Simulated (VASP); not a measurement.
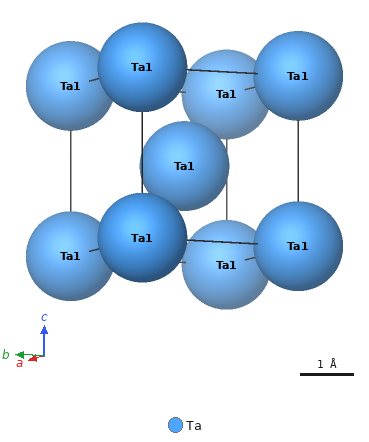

Fig. 1: The input geometry (spheres-only view of the cell 2 times as large as that of the calculation, set on its symmetry axes, seen at an oblique angle; atoms are numbered from 1 in the order of the input).

**Potential calculation of Ta**

The run: potential calculation of Ta (1 atom in the cell). Method and program: Kohn-Sham DFT of a periodic cell, PBE with D3(BJ), VASP PAW PBE potentials, recommended, no spin polarisation (VASP 6.6.1).

The structure was built on a prototype by a generator; it need not be a known phase. It belongs to a series of runs on one base structure; here: ladder = pbe-d3bj.

OSZICAR
```
N       E                     dE             d eps       ncg     rms          rms(c)
DAV:   1     0.454838532492E+02    0.45484E+02   -0.66208E+03  3510   0.117E+03
DAV:   2    -0.115877295697E+02   -0.57072E+02   -0.56228E+02  4493   0.244E+02
DAV:   3    -0.122464108942E+02   -0.65868E+00   -0.63649E+00  4092   0.262E+01
DAV:   4    -0.122506674053E+02   -0.42565E-02   -0.42522E-02  3919   0.174E+00
DAV:   5    -0.122506978765E+02   -0.30471E-04   -0.30470E-04  3901   0.129E-01    0.139E+01
DAV:   6    -0.119082284356E+02    0.34247E+00   -0.37666E-01  3645   0.757E+00    0.683E+00
DAV:   7    -0.118037515839E+02    0.10448E+00   -0.31783E-01  3682   0.659E+00    0.396E-01
DAV:   8    -0.118025676567E+02    0.11839E-02   -0.42024E-03  3767   0.839E-01    0.113E-01
DAV:   9    -0.118025435689E+02    0.24088E-04   -0.13198E-04  3712   0.149E-01    0.327E-02
DAV:  10    -0.118025382168E+02    0.53521E-05   -0.48823E-06  3904   0.319E-02    0.532E-03
DAV:  11    -0.118025382670E+02   -0.50250E-07   -0.24793E-07  3757   0.701E-03
   1 F= -.12475622E+02 E0= -.12475583E+02  d E =-.118116E-03
```

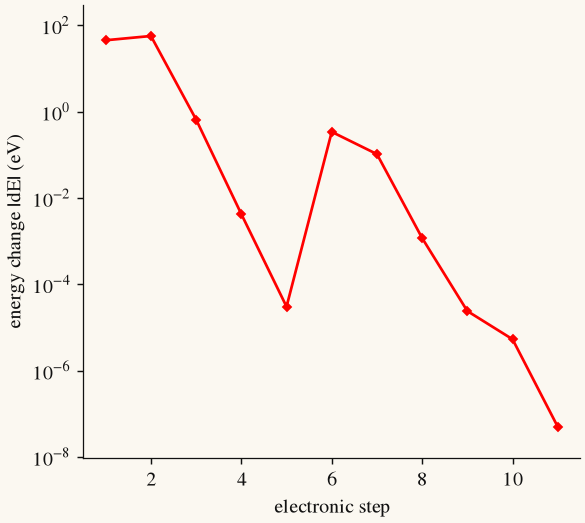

Fig. 2: Convergence of the self-consistent field: energy change |dE| against the electronic step. It takes 11 electronic steps. The density is held fixed in the first few steps, and dE rises again when its update begins.

Parts of OUTCAR
```
SYSTEM = Ta
   PREC = Accurate
   ENCUT = 520
   EDIFF = 1E-7
   ISMEAR = 1
   LREAL = .False.
   LASPH = .True.
   NELM = 100
   ISIF = 2
   GGA = PE
   IVDW = 12
 IVDW          = 12
 VDW_S6        =  1.00000000  s6, scaling of the dipole-dipole dispersion
 VDW_S8        =  0.78750002  s8, scaling of the dipole-quadrupole dispersion
 VDW_A1        =  0.42890000  a1, scaling of the critical radii
 VDW_A2        =  4.44070005  a2, offset of the critical radii
 VDW_RADIUS    = 50.20216178  two-body interaction cutoff (in Angstroms)
 VDW_CNRADIUS  = 21.16708996  CN, coordination number cutoff (in Angstroms)

 ion  position               nearest neighbor table
   1  0.000  0.000  0.000-

  LATTYP: Found a body centered cubic cell.
 ALAT       =     3.2857275130

  Lattice vectors:

 A1 = (  -1.6428637565,   1.6428637565,   1.6428637565)
 A2 = (   1.6428637565,  -1.6428637565,   1.6428637565)
 A3 = (   1.6428637565,   1.6428637565,  -1.6428637565)

Analysis of symmetry for initial positions (statically):
=====================================================================
 Subroutine PRICEL returns:
 Original cell was already a primitive cell.

 Routine SETGRP: Setting up the symmetry group for a
 body centered cubic supercell.

 Subroutine GETGRP returns: Found 48 space group operations
 (whereof 48 operations were pure point group operations)
 out of a pool of 48 trial point group operations.

The static configuration has the point symmetry O_h .

Analysis of symmetry for dynamics (positions and initial velocities):
=====================================================================
 Subroutine PRICEL returns:
 Original cell was already a primitive cell.

 Routine SETGRP: Setting up the symmetry group for a
 body centered cubic supercell.

 Subroutine GETGRP returns: Found 48 space group operations
 (whereof 48 operations were pure point group operations)
 out of a pool of 48 trial point group operations.

The dynamic configuration has the point symmetry O_h .

 Subroutine INISYM returns: Found 48 space group operations
 (whereof 48 operations are pure point group operations),
 and found     1 'primitive' translations

----------------------------------------------------------------------------------------

                                     Primitive cell

  volume of cell :      17.7364

  direct lattice vectors                    reciprocal lattice vectors
    -1.642863756  1.642863756  1.642863756     0.000000000  0.304346601  0.304346601
     1.642863756 -1.642863756  1.642863756     0.304346601  0.000000000  0.304346601
     1.642863756  1.642863756 -1.642863756     0.304346601  0.304346601  0.000000000

  length of vectors
     2.845523496  2.845523496  2.845523496     0.430411091  0.430411091  0.430411091

  position of ions in fractional coordinates (direct lattice)
     0.000000000  0.000000000  0.000000000

  ion indices of the primitive-cell ions
   primitive index   ion index
                 1           1

----------------------------------------------------------------------------------------

 KPOINTS: Automatic mesh

Automatic generation of k-mesh.
 Grid dimensions read from file:
 generate k-points for:   18   18   18

 Generating k-lattice:

  Cartesian coordinates                     Fractional coordinates (reciprocal lattice)
     0.000000000  0.016908144  0.016908144     0.055555556  0.000000000  0.000000000
     0.016908144  0.000000000  0.016908144     0.000000000  0.055555556  0.000000000
     0.016908144  0.016908144  0.000000000     0.000000000  0.000000000  0.055555556

  Length of vectors
     0.023911727  0.023911727  0.023911727

  Shift w.r.t. Gamma in fractional coordinates (k-lattice)
     0.000000000  0.000000000  0.000000000

 Subroutine IBZKPT returns following result:
 ===========================================

 Found    195 irreducible k-points:

 Following reciprocal coordinates:
            Coordinates               Weight
  0.000000  0.000000  0.000000      1.000000
  0.055556  0.000000  0.000000     12.000000
  0.111111  0.000000  0.000000     12.000000
  0.166667  0.000000  0.000000     12.000000
  0.222222  0.000000  0.000000     12.000000
  0.277778  0.000000  0.000000     12.000000
  0.333333  0.000000  0.000000     12.000000
  0.388889  0.000000  0.000000     12.000000
  0.444444  0.000000  0.000000     12.000000
  0.500000  0.000000  0.000000      6.000000
  0.055556  0.055556  0.000000     24.000000
  0.111111  0.055556  0.000000     48.000000
  0.166667  0.055556  0.000000     48.000000
  0.222222  0.055556 -0.000000     48.000000
  0.277778  0.055556 -0.000000     48.000000
  0.333333  0.055556  0.000000     48.000000
  0.388889  0.055556  0.000000     48.000000
  0.444444  0.055556 -0.000000     48.000000
  0.111111  0.111111  0.000000     24.000000
  0.166667  0.111111 -0.000000     48.000000
  0.222222  0.111111  0.000000     48.000000
  0.277778  0.111111  0.000000     48.000000
  0.333333  0.111111  0.000000     48.000000
  0.388889  0.111111  0.000000     48.000000
 [... further k-points ...]
   k-points           NKPTS =    195   k-points in BZ     NKDIM =    195   number of bands    NBANDS=      9
   number of dos      NEDOS =    301   number of ions     NIONS =      1
   total plane-waves  NPLWV =  13824
   dimension x,y,z NGX =    24 NGY =   24 NGZ =   24
   dimension x,y,z NGXF=    48 NGYF=   48 NGZF=   48
   ions per type =               1
   NGX,Y,Z   is equivalent  to a cutoff of  14.02, 14.02, 14.02 a.u.
   NGXF,Y,Z  is equivalent  to a cutoff of  28.04, 28.04, 28.04 a.u.
 SYSTEM =  Ta
   PREC   = accura    normal or accurate (medium, high low for compatibility)
   ISTART =      0    job   : 0-new  1-cont  2-samecut
   ICHARG =      2    charge: 1-file 2-atom 10-const
   ISPIN  =      1    spin polarized calculation?
   LNONCOLLINEAR =      F non collinear calculations
   LSORBIT =      F    spin-orbit coupling
   LASPH  =      T    aspherical Exc in radial PAW
   ENCUT  =  520.0 eV  38.22 Ry    6.18 a.u.   5.29  5.29  5.29*2*pi/ulx,y,z
   NELM   =    100;   NELMIN=  2; NELMDL= -5     # of ELM steps
   EDIFF  = 0.1E-06   stopping-criterion for ELM
   LREAL  =      F    real-space projection
   EDIFFG = 0.1E-05   stopping-criterion for IOM
   NSW    =      0    number of steps for IOM
   IBRION =     -1    ionic relax: 0-MD 1-quasi-New 2-CG
   NFREE  =      0    steps in history (QN), initial steepest desc. (CG)
   ISIF   =      2    stress and relaxation
   ISYM   =      2    0-nonsym 1-usesym 2-fastsym
   POTIM  = 0.5000    time-step for ionic-motion
   TEBEG  =    0.0;   TEEND  =   0.0 temperature during run
   PSTRESS=    0.0 pullay stress
   NELECT =      11.0000    total number of electrons
   NUPDOWN=      -1.0000    fix difference up-down
   EMIN   =  10.00;   EMAX   =-10.00  energy-range for DOS
   EFERMI =   0.00;   METHOD = LEGACY
   ISMEAR =     1;   SIGMA  =   0.10  broadening in eV -4-tet -1-fermi 0-gaus
   EFERMI_NEDOS =   21; number of points for ismear=-14 and -15
   IALGO  =     38    algorithm
   IMIX   =      4    mixing-type and parameters
     AMIX     =   0.40;   BMIX     =  1.00
     AMIX_MAG =   1.60;   BMIX_MAG =  1.00
  volume/ion in A,a.u.               =      17.74       119.69
  Fermi-wavevector in a.u.,A,eV,Ry     =   1.396103  2.638252 26.519171  1.949104
  Thomas-Fermi vector in A             =   2.519490
   LORBIT       =      0    0 simple, 1 ext, 2 COOP (PROOUT), +10 PAW based schemes
   GGA     = PE    functional components
   LHFCALC =     F    Hartree Fock is set to
   AEXX    =    0.0000 exact exchange contribution
   IVDW    =    12    specifies the selected vdW correction
   LEPSILON=     F    determine dielectric tensor
   LRPA    =     F    only Hartree local field effects (RPA)
 non-spin polarized calculation
 Methfessel and Paxton  Order N= 1 SIGMA  =   0.10
  energy-cutoff  :      520.00
  volume of cell :       17.74
 maximum number of plane-waves:       490
 NGX is ok and might be reduce to    24
   NGX = 11   NGY = 11   NGZ = 11

 number of electron      11.0000002 magnetization

 Free energy of the ion-electron system (eV)
  ---------------------------------------------------
  ext. energy  EPLUGINS =         0.00000000
  ---------------------------------------------------
  free energy    TOTEN  =       -11.80253827 eV

  energy without entropy =      -11.80242015  energy(sigma->0) =      -11.80249890

 E-fermi :   5.6321     XC(G=0): -12.6965     alpha+bet :-13.5053

 val. band max:        5.6281560768   @ k =  -0.2778   0.3889   0.1111
 cond. band min:       5.6386886093   @ k =   0.1667   0.0000   0.0000
 fundamental gap:      0.0105325325
 Fermi energy:         5.6321331355

 k-point     1 :       0.0000    0.0000    0.0000
  band No.  band energies     occupation
      1     -27.3946      2.00000
      2     -27.3946      2.00000
      3     -27.3946      2.00000
      4      -2.3636      2.00000
      5       6.3486     -0.00000
      6       6.3486     -0.00000
      7       6.3486     -0.00000
      8       9.6764      0.00000
      9       9.6764      0.00000

 k-point     2 :       0.0556    0.0000    0.0000
  band No.  band energies     occupation
      1     -27.4353      2.00000
      2     -27.4070      2.00000
      3     -27.3948      2.00000
      4      -2.2224      2.00000
      5       6.2558     -0.00000
      6       6.3225     -0.00000
      7       6.4866     -0.00000
      8       9.5225      0.00000
      9       9.6761      0.00000

 k-point     3 :       0.1111    0.0000    0.0000
  band No.  band energies     occupation
      1     -27.5512      2.00000
      2     -27.4427      2.00000
      3     -27.3955      2.00000
      4      -1.8138      2.00000
      5       6.0005     -0.00000
      6       6.2123     -0.00000
      7       6.8967     -0.00000
      8       9.2016      0.00000
      9       9.6834      0.00000

 k-point     4 :       0.1667    0.0000    0.0000
  band No.  band energies     occupation
      1     -27.7249      2.00000
      2     -27.4969      2.00000
      3     -27.3966      2.00000
      4      -1.1851      2.00000
      5       5.6387      0.88931
      6       5.9659     -0.00002
      7       7.5660     -0.00000
      8       8.9827      0.00000
      9       9.7182      0.00000

 k-point     5 :       0.2222    0.0000    0.0000
  band No.  band energies     occupation
      1     -27.9319      2.00000
      2     -27.5626      2.00000
      3     -27.3979      2.00000
      4      -0.4250      2.00000
      5       5.2342      2.00000
      6       5.6430      0.81800
      7       8.4713      0.00000
      8       8.9995      0.00000
      9       9.8014      0.00000

 [... the levels of 18 k-points are left out ...]

 k-point    24 :       0.3889    0.1111    0.0000
  band No.  band energies     occupation
      1     -28.5528      2.00000
      2     -27.8263      2.00000
      3     -27.4571      2.00000
      4       1.5706      2.00000
      5       4.1509      2.00000
      6       6.3125     -0.00000
      7       9.4310      0.00000
      8      10.7558      0.00000
      9      13.6613      0.00000

 [... further k-points ...]

------------------------ aborting loop because EDIFF is reached ----------------------------------------

 Edisp (eV)   -0.67308

 E8    (eV) :    -0.3525

  FORCE on cell =-STRESS in cart. coord.  units (eV):
  Direction    XX          YY          ZZ          XY          YZ          ZX
  --------------------------------------------------------------------------------------
  -------------------------------------------------------------------------------------
  Total      -0.00156    -0.00156    -0.00156    -0.00000     0.00000    -0.00000
  in kB      -0.14079    -0.14079    -0.14079    -0.00000     0.00000    -0.00000
  external pressure =       -0.14 kB  Pullay stress =        0.00 kB

 VOLUME and BASIS-vectors are now :
 -----------------------------------------------------------------------------
  energy-cutoff  :      520.00
  volume of cell :       17.74
      direct lattice vectors                 reciprocal lattice vectors
    -1.642863756  1.642863756  1.642863756     0.000000000  0.304346601  0.304346601
     1.642863756 -1.642863756  1.642863756     0.304346601  0.000000000  0.304346601
     1.642863756  1.642863756 -1.642863756     0.304346601  0.304346601  0.000000000

 POSITION                                       TOTAL-FORCE (eV/Angst)
 -----------------------------------------------------------------------------------
      0.00000      0.00000      0.00000        -0.000000      0.000000     -0.000000
 -----------------------------------------------------------------------------------
    total drift:                                0.000000      0.000000     -0.000000

  FREE ENERGIE OF THE ION-ELECTRON SYSTEM (eV)
  ---------------------------------------------------
  free  energy   TOTEN  =       -12.4756222961 eV

  energy  without entropy=      -12.4755041802  energy(sigma->0) =      -12.47558292
```

CONTCAR
```
Ta
   1.00000000000000
    -1.6428637564999999    1.6428637564999999    1.6428637564999999
     1.6428637564999999   -1.6428637564999999    1.6428637564999999
     1.6428637564999999    1.6428637564999999   -1.6428637564999999
  Ta
     1
Direct
     0.0000000000000000    0.0000000000000000    0.0000000000000000

  0.00000000E+00  0.00000000E+00  0.00000000E+00
```

The run was set up as follows.

INCAR
```
SYSTEM = Ta
PREC = Accurate ; ENCUT = 520
EDIFF = 1E-7 ; ISMEAR = 1
SIGMA = 0.1 ; LREAL = .False.
LASPH = .True. ; NELM = 100
ALGO = Normal ; ISIF = 2
LWAVE = .False. ; LCHARG = .True.
GGA = PE ; IVDW = 12
LVHAR = .True.
```

KPOINTS
```
Automatic mesh
0
Gamma
  18 18 18
  0 0 0
```

POSCAR
```
Ta                                      
1.0
   -1.6428637565      1.6428637565      1.6428637565
    1.6428637565     -1.6428637565      1.6428637565
    1.6428637565      1.6428637565     -1.6428637565
  Ta            
     1
Direct
     0.0000000000000000    0.0000000000000000    0.0000000000000000
```

Run as:
```bash
cat potpaw_PBE.64/Ta_pv/POTCAR > POTCAR
mpirun -np 1 vasp_std > vasp.out
```

Results in brief

| quantity | value |
| --- | --- |
| outcome | converged |
| space group (tolerance 0.01 Å) | Im-3m (229) |
| electrons treated | 11 |
| free energy | −12.4756 eV |
| dispersion energy | −0.6731 eV |
| Fermi energy of the self-consistent step | 5.632 eV |
| gap on the k-point mesh | none (metallic) |
| pressure | −0.01 GPa |
| largest force (length of the vector) | under 0.001 eV/Å |
| hardware | 1 thread of Intel Xeon (Granite Rapids), 64 GiB of memory available, shared host |
| wall time | 8.5 s |
| peak memory | 0.17 GiB |

Notes

Spin–orbit coupling is left out, which matters for Ta.
